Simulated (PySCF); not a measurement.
# Ca⁻: atomic calculation

- system: Ca⁻, configuration 1s2 2s2 2p6 3s2 3p6 4s2 4p1, multiplicity 2.
- method: unrestricted PBE0, aug-cc-pVTZ-X2C plus 1 even-tempered diffuse shell per l, spin-free X2C-1e, Gaussian nucleus (PySCF)

## Input file
```python
from pyscf import gto, scf, dft, mp, cc
import basis_set_exchange as bse
mol = gto.M(atom="Ca 0 0 0", charge=-1, spin=1, symmetry="D2h",
            basis=gto.basis.parse(bse.get_basis("aug-cc-pVTZ-X2C", elements=["Ca"], fmt="nwchem", header=False, augment_diffuse=1)),
            nucmod="G")
mf = dft.UKS(mol, xc="PBE0").sfx2c1e()
mf.irrep_nelec = {'Ag': (4, 4), 'B1u': (2, 2), 'B2u': (3, 2), 'B3u': (2, 2)}
mf.kernel()
```

The script is an equivalent of what the driver set up; the driver started from orbitals of its own, so the log can be shorter than this script's would be, and it computed the properties (radii, ⟨L²⟩, response) afterwards. It held the occupations shell by shell, which the script's counts by irreducible representation don't always enforce.

Launched within a batch (the task file carries these settings):
```bash
OMP_NUM_THREADS=2 python <driver script> TASK.json OUT
```

## Output (extracts)
```
damping factor = 0
level_shift factor = 0
DIIS = <class 'pyscf.scf.diis.CDIIS'>
diis_start_cycle = 1
diis_space = 10
diis_damp = 0
SCF conv_tol = 1e-09
SCF conv_tol_grad = None
number electrons alpha = 11  beta = 10
XC functionals = PBE0
    C. Adamo and V. Barone.,  J. Chem. Phys. 110, 6158 (1999)
    M. Ernzerhof and G. E. Scuseria.,  J. Chem. Phys. 110, 5029 (1999)
cycle= 1 E= -680.28381394695  delta_E= -0.00302  |g|= 0.0216  |ddm|= 1.19
cycle= 2 E= -680.284724816792  delta_E= -0.000911  |g|= 0.015  |ddm|= 0.975
cycle= 3 E= -680.285595265081  delta_E= -0.00087  |g|= 0.00281  |ddm|= 0.453
cycle= 4 E= -680.285687779811  delta_E= -9.25e-05  |g|= 0.00122  |ddm|= 0.122
cycle= 5 E= -680.285709304211  delta_E= -2.15e-05  |g|= 0.000234  |ddm|= 0.0701
cycle= 6 E= -680.285709946158  delta_E= -6.42e-07  |g|= 5.75e-05  |ddm|= 0.012
cycle= 7 E= -680.285709987077  delta_E= -4.09e-08  |g|= 1.33e-05  |ddm|= 0.00655
cycle= 8 E= -680.285709989607  delta_E= -2.53e-09  |g|= 3.01e-06  |ddm|= 0.00215
cycle= 9 E= -680.285709989696  delta_E= -8.87e-11  |g|= 1.05e-06  |ddm|= 7.62e-05
converged SCF energy = -680.285709989696  <S^2> = 0.76583548  2S+1 = 2.0157733
```

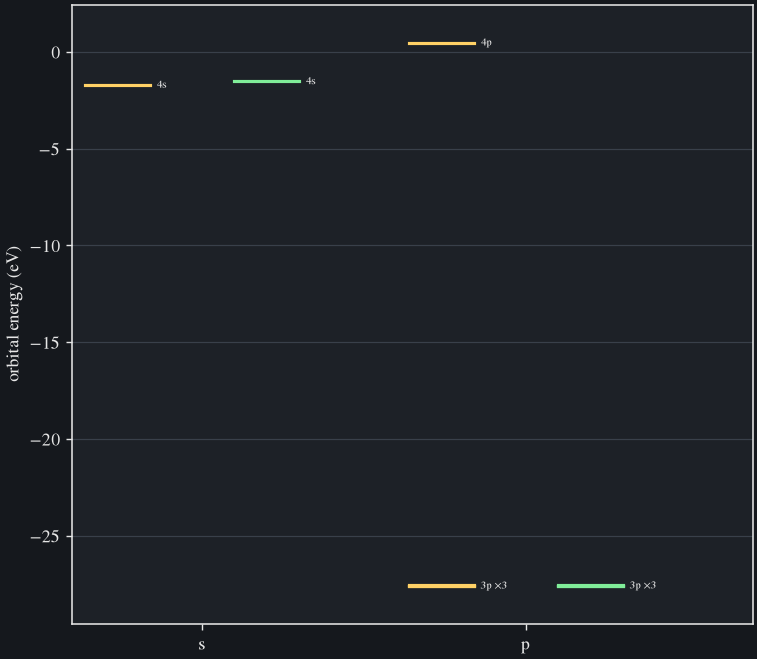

Figure 1. Orbital energies of the mean field, from the top down to −27.6 eV, by angular momentum, α spin at the left of each column and β at the right; ×n counts the orbitals under one label. The highest filled orbital is 4p α at 0.479 eV, the lowest empty one p α at 0.969 eV. A filled level above zero isn't a property of the atom (see the remarks).

## Key numbers

- outcome: converged; a filled orbital lies above zero
- total energy: −680.285710 hartree
- ⟨S²⟩: 0.766
- ⟨L²⟩: 2.06
- SCF iterations: 9
- hardware: 2 threads of Arm Neoverse V2, 23 GiB of memory available, shared host
- wall time: 0.55 s (CPU time 1.1 s)

## Remarks

The highest filled orbital (4p, 0.479 eV) lies above zero. That is common for anions, where the functional's self-interaction leaves the outer electrons unbound; only the finite basis holds them, so such levels depend on it.
